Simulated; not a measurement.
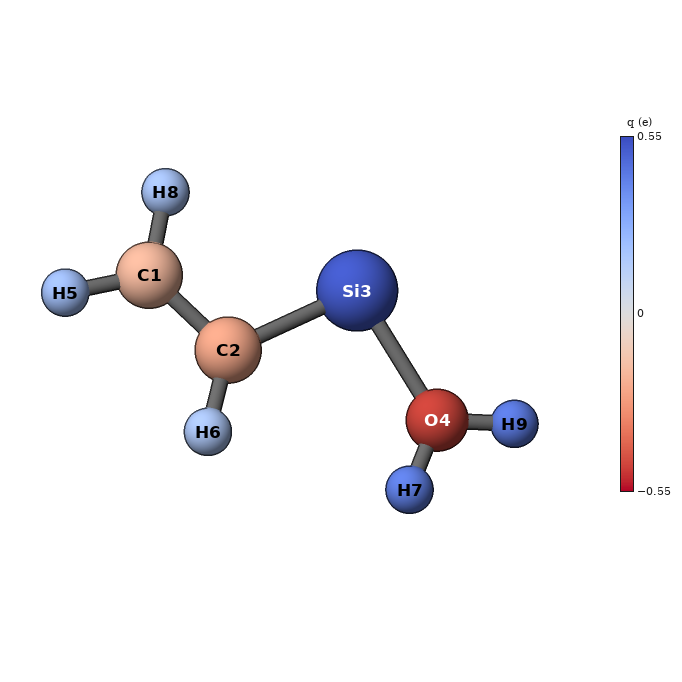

Atoms are coloured by their Mulliken charges. The species has charge +1 and is a spin singlet. The geometry was computed by an optimisation with PBE0-D4/def2-TZVP. No frequency run is at hand to confirm it as a minimum. Properties computed with RKS PBE0-D4/def2-TZVP.

Give the Mulliken charges atom by atom.

| atom | value (e) |
| --- | --- |
| C1 | −0.17 |
| C2 | −0.23 |
| Si3 | 0.50 |
| O4 | −0.46 |
| H5 | 0.19 |
| H6 | 0.16 |
| H7 | 0.41 |
| H8 | 0.18 |
| H9 | 0.42 |

Mulliken values depend strongly on the basis set and can even reverse the polarity of a bond.

Timing: the PBE0-D4/def2-TZVP run behind this (9 atoms in its input) took 32 s (wall time) on 2 threads of Arm Neoverse V2. The host was shared with other jobs. The program was a development build.
